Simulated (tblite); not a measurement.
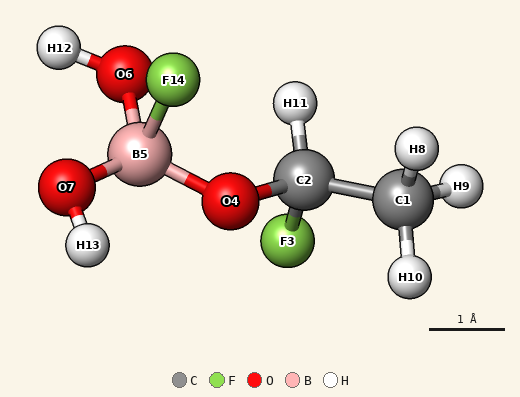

*The structure as given in the input (ball-and-stick view, seen at a tilt; atoms are numbered from 1 in the order of the input).*

# C$_{2}$H$_{6}$BF$_{2}$O$_{3}$ (charge −1): geometry relaxation

- system: C$_{2}$H$_{6}$BF$_{2}$O$_{3}$, charge −1
- method: GFN2-xTB geometry optimisation, gas phase (tblite 0.8.0)

Input
```
{"job": {"kind": "relax", "xc": "GFN2-xTB", "basis": "xTB"}, "charge": -1, "multiplicity": 1}
C     -2.036800     0.112200    -0.172200
C     -0.765600    -0.103800     0.532100
F     -0.850500    -1.251500     1.343800
O      0.266100    -0.311100    -0.373000
B      1.569200    -0.003300    -0.056600
O      1.862000     0.717500     1.037400
O      2.550700    -0.375500    -0.945700
H     -1.974700     1.042400    -0.767000
H     -2.864100     0.221500     0.554300
H     -2.275200    -0.735400    -0.824000
H     -0.503500     0.707400     1.234700
H      2.807400     0.876400     1.138500
H      2.196000    -0.896700    -1.652700
F      1.455100     1.328500    -0.715300
```

The first line tells a small driver script what to run in tblite; the rest is the geometry in Å.

Hardware: 1 CPU thread, shared host.

Launch command:
```bash
OMP_NUM_THREADS=1 python <driver script> task.json out
```

What the program printed
```
step      E/eV     max force
  0    -830.50920    8.395
  1    -832.42633    3.953
  2    -833.10771    2.140
  3    -833.33230    1.239
  4    -833.40096    1.045
  5    -833.46002    0.413
  6    -833.47007    0.209
  7    -833.47382    0.152
  8    -833.47676    0.116
  9    -833.47837    0.116
 10    -833.47960    0.099
 11    -833.48067    0.092
 12    -833.48158    0.091
 13    -833.48219    0.066
 14    -833.48258    0.062
 15    -833.48293    0.075
 16    -833.48338    0.073
 17    -833.48396    0.078
 18    -833.48456    0.064
 19    -833.48508    0.064
 20    -833.48559    0.063
 21    -833.48626    0.081
 22    -833.48721    0.100
 23    -833.48834    0.096
 24    -833.48952    0.108
 25    -833.49082    0.121
 26    -833.49251    0.176
 27    -833.49462    0.209
 28    -833.49517    0.401
 29    -833.49162    0.678
 30    -833.49882    0.067
 31    -833.49986    0.061
 32    -833.50181    0.221
 33    -833.50270    0.093
 34    -833.50404    0.067
 35    -833.50519    0.078
 36    -833.50635    0.171
 37    -833.50746    0.101
 38    -833.50856    0.129
 39    -833.50954    0.104
 40    -833.51039    0.086
 41    -833.51182    0.144
 42    -833.51278    0.061
 43    -833.51340    0.087
 44    -833.51409    0.066
 45    -833.51490    0.074
 46    -833.51617    0.092
 47    -833.51699    0.141
 48    -833.51745    0.135
 49    -833.51812    0.056
 50    -833.51851    0.070
 51    -833.51885    0.081
 52    -833.51912    0.067
 53    -833.51935    0.041
 54    -833.51953    0.025
 55    -833.51968    0.027
 56    -833.51982    0.031
 57    -833.51999    0.031
 58    -833.52017    0.034
 59    -833.52038    0.034
 60    -833.52057    0.044
 61    -833.52073    0.031
 62    -833.52085    0.030
 63    -833.52096    0.025
 64    -833.52109    0.019
 65    -833.52118    0.012
 66    -833.52122    0.011
 67    -833.52124    0.010
```

Trajectory as extended XYZ (Å, eV, eV/Å), 7 of the 68 frames kept, from step=0 to step=67
```
14
Properties=species:S:1:pos:R:3:forces:R:3 step=0 energy=-830.50920
C    -2.0368    0.1122   -0.1722   -1.8710   0.5390  -0.4940
C    -0.7656   -0.1038    0.5321    2.8880  -0.1280  -0.6490
F    -0.8505   -1.2515    1.3438   -0.4050  -0.3100   0.3230
O     0.2661   -0.3111   -0.3730   -4.0800  -3.2200   1.2760
B     1.5692   -0.0033   -0.0566    0.1210   3.9660  -2.7120
O     1.8620    0.7175    1.0374    2.1680  -1.8330   7.9000
O     2.5507   -0.3755   -0.9457    2.7020  -3.7790  -0.1440
H    -1.9747    1.0424   -0.7670    0.0650  -0.5930   0.2620
H    -2.8641    0.2215    0.5543    0.2970  -0.0230  -0.2430
H    -2.2752   -0.7354   -0.8240    0.1790   0.2210   0.0490
H    -0.5035    0.7074    1.2347   -0.0790  -0.0680  -0.0320
H     2.8074    0.8764    1.1385   -0.3840  -0.0980  -0.1370
H     2.1960   -0.8967   -1.6527   -0.1950  -0.1290  -0.2860
F     1.4551    1.3285   -0.7153   -1.4060   5.4530  -5.1130
14
Properties=species:S:1:pos:R:3:forces:R:3 step=11 energy=-833.48067
C    -2.0625    0.1108   -0.1725   -0.0010   0.0210   0.0110
C    -0.7223   -0.1367    0.5241    0.0270  -0.0030  -0.0150
F    -0.9492   -1.2508    1.3986   -0.0240   0.0160  -0.0050
O     0.2522   -0.4269   -0.3348    0.0790   0.0060   0.0460
B     1.5775    0.2625   -0.1935    0.0320   0.0390   0.0070
O     1.9167    0.5536    1.1727   -0.0500   0.0380  -0.0200
O     2.5906   -0.5109   -0.8696   -0.0270   0.0480  -0.0160
H    -1.9757    1.0180   -0.7618    0.0010   0.0080  -0.0240
H    -2.8557    0.2193    0.5629   -0.0190   0.0000   0.0260
H    -2.2816   -0.7273   -0.8299    0.0120   0.0080   0.0140
H    -0.4728    0.6827    1.2194   -0.0050  -0.0470  -0.0290
H     2.8160    0.8753    1.1728   -0.0030  -0.0370   0.0120
H     2.1855   -0.8878   -1.6469   -0.0040  -0.0090  -0.0200
F     1.4176    1.5467   -0.9074   -0.0180  -0.0880   0.0150
14
Properties=species:S:1:pos:R:3:forces:R:3 step=22 energy=-833.48721
C    -2.0491    0.1198   -0.1776   -0.0020   0.0000   0.0270
C    -0.7136   -0.1490    0.5268   -0.0150   0.0650  -0.0750
F    -0.9773   -1.2542    1.3981   -0.0060  -0.0100   0.0510
O     0.2706   -0.4668   -0.3120    0.0230   0.0370   0.0290
B     1.5746    0.2775   -0.2000   -0.0520  -0.0140   0.0060
O     1.8993    0.6020    1.1617   -0.0010   0.0240  -0.0020
O     2.5994   -0.4779   -0.8762    0.0040   0.0170   0.0100
H    -1.9687    1.0260   -0.7726    0.0670  -0.0620   0.0220
H    -2.8334    0.2372    0.5680   -0.0220  -0.0110  -0.0270
H    -2.2775   -0.7241   -0.8264   -0.0030   0.0560   0.0210
H    -0.4567    0.6712    1.2187   -0.0090  -0.0690  -0.0250
H     2.8288    0.8163    1.2042   -0.0060  -0.0360  -0.0490
H     2.1853   -0.8766   -1.6384    0.0300  -0.0040   0.0010
F     1.3545    1.5273   -0.9402   -0.0080   0.0070   0.0100
14
Properties=species:S:1:pos:R:3:forces:R:3 step=34 energy=-833.50404
C    -2.0162    0.1318   -0.1805    0.0090  -0.0130   0.0070
C    -0.7090   -0.1883    0.5510    0.0030  -0.0040  -0.0060
F    -1.0200   -1.2739    1.4328   -0.0170   0.0220  -0.0030
O     0.2913   -0.5488   -0.2537    0.0020   0.0390   0.0100
B     1.5302    0.3243   -0.2193    0.0220  -0.0180   0.0210
O     1.8861    0.7461    1.1099    0.0130   0.0190   0.0150
O     2.6118   -0.3786   -0.8584   -0.0060  -0.0130  -0.0430
H    -1.8559    1.0227   -0.7803    0.0000  -0.0190   0.0020
H    -2.8133    0.3009    0.5413    0.0110   0.0220  -0.0100
H    -2.2834   -0.6996   -0.8292    0.0340   0.0040   0.0050
H    -0.4318    0.6320    1.2321   -0.0390  -0.0330   0.0430
H     2.8273    0.6096    1.1929   -0.0100  -0.0100   0.0370
H     2.2485   -0.8473   -1.6060    0.0040  -0.0030  -0.0270
F     1.1706    1.4975   -0.9986   -0.0260   0.0080  -0.0510
14
Properties=species:S:1:pos:R:3:forces:R:3 step=45 energy=-833.51490
C    -1.9745    0.1444   -0.1845    0.0130  -0.0180  -0.0050
C    -0.7033   -0.2079    0.5918    0.0270  -0.0560   0.0400
F    -1.0735   -1.3011    1.4446    0.0090   0.0200   0.0010
O     0.3225   -0.5860   -0.1696    0.0210  -0.0250  -0.0340
B     1.5220    0.3626   -0.2471   -0.0160   0.0020   0.0080
O     1.9141    0.8721    1.0391    0.0320   0.0200   0.0320
O     2.6080   -0.3294   -0.8938   -0.0340  -0.0100   0.0280
H    -1.7662    1.0099   -0.8047    0.0220   0.0200   0.0250
H    -2.7846    0.3563    0.5099   -0.0160   0.0320  -0.0150
H    -2.2460   -0.6940   -0.8200   -0.0080  -0.0370  -0.0240
H    -0.4476    0.5937    1.3059    0.0400   0.0100  -0.0230
H     2.7535    0.4708    1.2584   -0.0650   0.0100  -0.0260
H     2.2618   -0.8193   -1.6360   -0.0540   0.0260  -0.0040
F     1.0500    1.4564   -1.0599    0.0300   0.0060  -0.0040
14
Properties=species:S:1:pos:R:3:forces:R:3 step=56 energy=-833.51982
C    -1.9493    0.1437   -0.1864    0.0070  -0.0080   0.0020
C    -0.6946   -0.2230    0.6111    0.0160   0.0100  -0.0090
F    -1.0757   -1.3109    1.4596   -0.0030   0.0070  -0.0040
O     0.3364   -0.6023   -0.1438    0.0090  -0.0190  -0.0030
B     1.5169    0.3733   -0.2526   -0.0190   0.0010  -0.0010
O     1.9146    0.9180    1.0162   -0.0010  -0.0080   0.0050
O     2.5903   -0.3319   -0.9039   -0.0200   0.0120  -0.0040
H    -1.7071    1.0008   -0.8072    0.0050  -0.0090   0.0170
H    -2.7718    0.3822    0.4855    0.0100   0.0010  -0.0060
H    -2.2216   -0.6962   -0.8213   -0.0100   0.0030  -0.0040
H    -0.4349    0.5786    1.3239    0.0070   0.0220   0.0030
H     2.6934    0.4389    1.2908   -0.0140   0.0040   0.0070
H     2.2130   -0.7836   -1.6553    0.0200  -0.0170  -0.0160
F     1.0266    1.4411   -1.0826   -0.0070   0.0020   0.0130
14
Properties=species:S:1:pos:R:3:forces:R:3 step=67 energy=-833.52124
C    -1.9298    0.1454   -0.1887    0.0020  -0.0010   0.0030
C    -0.6854   -0.2315    0.6184    0.0020   0.0020   0.0030
F    -1.0811   -1.3057    1.4747   -0.0020   0.0010  -0.0030
O     0.3482   -0.6282   -0.1258   -0.0010   0.0010   0.0010
B     1.5056    0.3737   -0.2596    0.0010   0.0020   0.0010
O     1.9051    0.9312    1.0035    0.0090  -0.0040   0.0020
O     2.5844   -0.3104   -0.9236   -0.0010   0.0020   0.0000
H    -1.6681    0.9975   -0.8081   -0.0070  -0.0060  -0.0030
H    -2.7515    0.3996    0.4780   -0.0020   0.0000  -0.0060
H    -2.2122   -0.6916   -0.8231   -0.0010   0.0030   0.0000
H    -0.4217    0.5772    1.3229    0.0070   0.0000   0.0040
H     2.6487    0.4189    1.3135   -0.0060   0.0010  -0.0040
H     2.2137   -0.7779   -1.6689    0.0000   0.0020   0.0010
F     0.9803    1.4302   -1.0791   -0.0010  -0.0040   0.0010
```

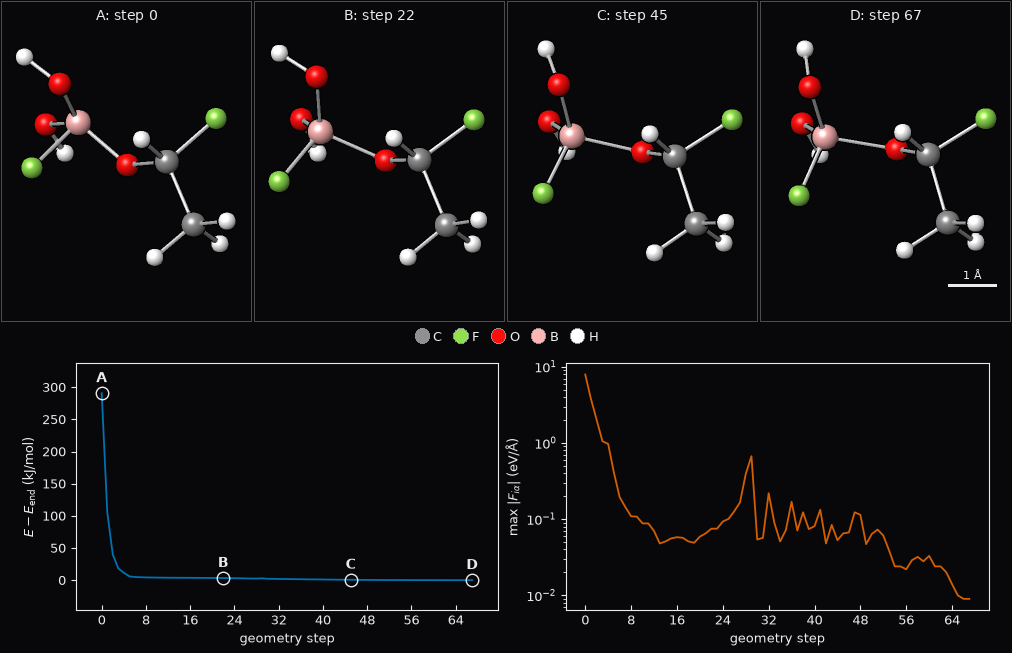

*Frames of the relaxation (ball-and-stick view, seen at a tilt) above the curves, on which the letters mark them (steps are counted from 0).*

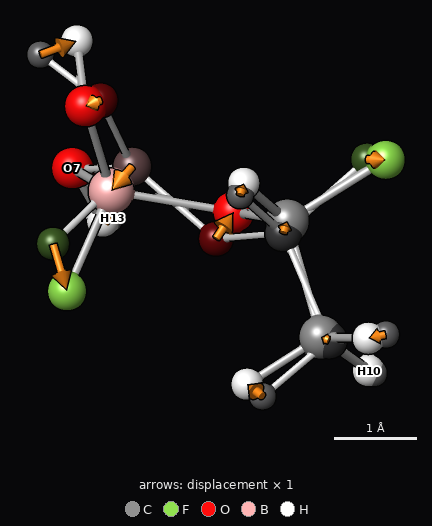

*Start (faint) and end (solid) with the displacements as orange arrows, at true length (ball-and-stick view, seen at a tilt). The two geometries are laid on each other by the best rigid fit.*

F14 moves most after the best rigid fit: 0.61 Å. Largest moves by element: F 0.61 Å, H 0.50 Å, B 0.43 Å, O 0.41 Å, C 0.17 Å. Among the contacts that change: O4–B5 1.376 → 1.537 Å, B5–O6 1.342 → 1.437 Å, B5–O7 1.376 → 1.440 Å, C1–C2 1.469 → 1.530 Å. Among the angles that change: O6–B5–F14 84.1° → 108.5°, O7–B5–F14 90.6° → 111.1°, O4–B5–F14 91.5° → 104.7°. Over 67 geometry steps the energy falls by 290.6 kJ/mol. Largest force component: 7.9 eV/Å at the start, 0.009 eV/Å at the end. (Atoms are counted from 1 in the order of the input.)

Summary

- outcome: converged
- total energy: −833.5212 eV
- wall time: 1.1 s
- peak memory: 0.38 GiB

Hardware used: one thread of Arm Neoverse V1. The machine was shared with other jobs.
